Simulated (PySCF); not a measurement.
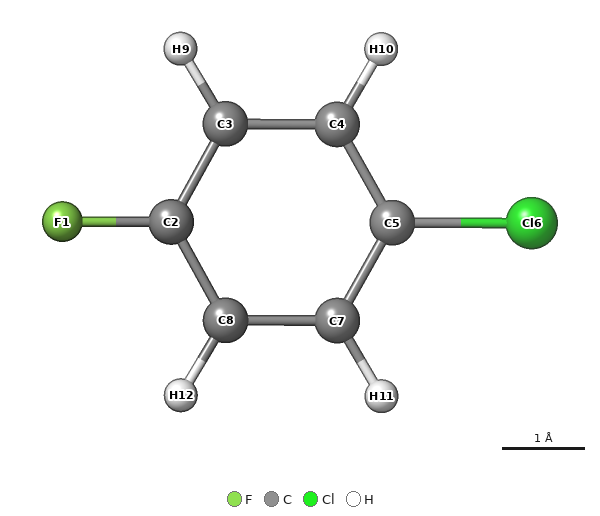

**Figure 1.** The input geometry (ball-and-stick view, seen on its broad side; atoms are numbered from 1 in the order of the input). Bond lengths as drawn: C–C 1.38 to 1.39 Å, C–Cl 1.73 Å, C–F 1.35 Å and C–H 1.08 Å.

## C$_{6}$H$_{4}$ClF: NMR shielding calculation

C$_{6}$H$_{4}$ClF (1-chloro-4-fluorobenzene), computed with common gauge origin BHandHLYP/pcSseg-1 NMR shielding, non-relativistic, gas phase (PySCF 2.14.0).

Some settings of this run were made unusual or wrong on purpose. The geometry comes from this level: GFN2-xTB. Figures and captions count atoms from 1; the log counts them from 0 in places.

## Input file
```
{"job": {"kind": "nmr", "xc": "BHandHLYP", "basis": "pcSseg-1", "pop": true, "gauge": [0, 0, 50], "scf": {"max_cycle": 77}}, "charge": 0, "multiplicity": 1}
F     -2.738647     0.122245    -0.077316
C     -1.393139     0.062245    -0.040227
C     -0.668941     1.240700    -0.003329
C      0.712137     1.176573     0.033913
C      1.340365    -0.059978     0.033233
Cl     3.064991    -0.137059     0.079044
C      0.605648    -1.235711    -0.003051
C     -0.775632    -1.176105    -0.039175
H     -1.183179     2.188437    -0.004841
H      1.298792     2.080635     0.063719
H      1.110403    -2.188526    -0.001398
H     -1.371598    -2.074141    -0.066599
```

The first line tells a small driver script what to run in PySCF; the rest is the geometry in Å.

Machine: 1 CPU thread, shared host.

Command:
```bash
OMP_NUM_THREADS=1 python <driver script> task.json out
```

## Log
```
final grid: 112088 points
cycle   1  E = -790.7834446277  dE =  1.754e+00  |g| = 5.175e-01  |ddm| = 3.534e+00
cycle   2  E = -790.7979004465  dE = -1.446e-02  |g| = 5.200e-01  |ddm| = 8.710e-01
cycle   3  E = -790.8421364999  dE = -4.424e-02  |g| = 5.496e-02  |ddm| = 4.701e-01
cycle   4  E = -790.8427060576  dE = -5.696e-04  |g| = 2.212e-02  |ddm| = 6.449e-02
cycle   5  E = -790.8428047523  dE = -9.869e-05  |g| = 6.586e-03  |ddm| = 2.952e-02
cycle   6  E = -790.8428148159  dE = -1.006e-05  |g| = 1.756e-03  |ddm| = 7.921e-03
cycle   7  E = -790.8428155268  dE = -7.109e-07  |g| = 6.939e-04  |ddm| = 2.418e-03
cycle   8  E = -790.8428156527  dE = -1.259e-07  |g| = 2.550e-04  |ddm| = 9.253e-04
cycle   9  E = -790.8428156702  dE = -1.749e-08  |g| = 3.755e-05  |ddm| = 3.688e-04
cycle  10  E = -790.8428156706  dE = -3.809e-10  |g| = 2.151e-05  |ddm| = 6.770e-05
converged SCF energy = -790.8428156706

GIAO shielding tensors (ppm)
atom      isotropic    diamagn.    paramagn.     s11        s22        s33       span
  0 F      271.572     374.785    -103.213   -395.308    184.146   1025.878   1421.187
  1 C       63.445     476.053    -412.608    -93.998     73.291    211.041    305.039
  2 C      103.181     437.835    -334.653   -343.811     55.547    597.808    941.619
  3 C      109.409     496.852    -387.443   -358.672     23.948    662.952   1021.624
  4 C      128.555     536.281    -407.727   -574.335    166.546    793.453   1367.788
  5 Cl     780.529    1203.014    -422.485    613.964    657.693   1069.929    455.965
  6 C       83.426     415.842    -332.416   -372.560    -21.562    644.400   1016.959
  7 C       82.496     362.779    -280.283   -353.438     17.200    583.726    937.165
  8 H       31.919      15.973      15.946   -552.183      9.679    638.261   1190.444
  9 H       61.198     142.090     -80.892   -599.707     42.787    740.515   1340.222
 10 H       28.674       7.364      21.310   -620.640    -13.739    720.402   1341.042
 11 H        7.762    -103.863     111.624   -567.074    -33.479    623.838   1190.912
```

## What the run reported

- outcome: converged
- total energy: −790.842816 hartree
- HOMO: −8.09 eV
- LUMO: 0.14 eV
- dipole moment: 0.09 D
- isotropic shielding, F: 271.6 ppm
- isotropic shielding, C: 63.4 to 128.6 ppm
- isotropic shielding, Cl: 780.5 ppm
- isotropic shielding, H: 7.8 to 61.2 ppm
- wall time: 13 s
- peak memory: 0.68 GiB

## What went wrong

Some settings of this run were drawn to be unusual or wrong; see gauge = [0, 0, 50]. It converged; results that depend on the unusual settings are not reference values.

Hardware: one thread of Intel Xeon Platinum 8488C. The machine was shared with other jobs.
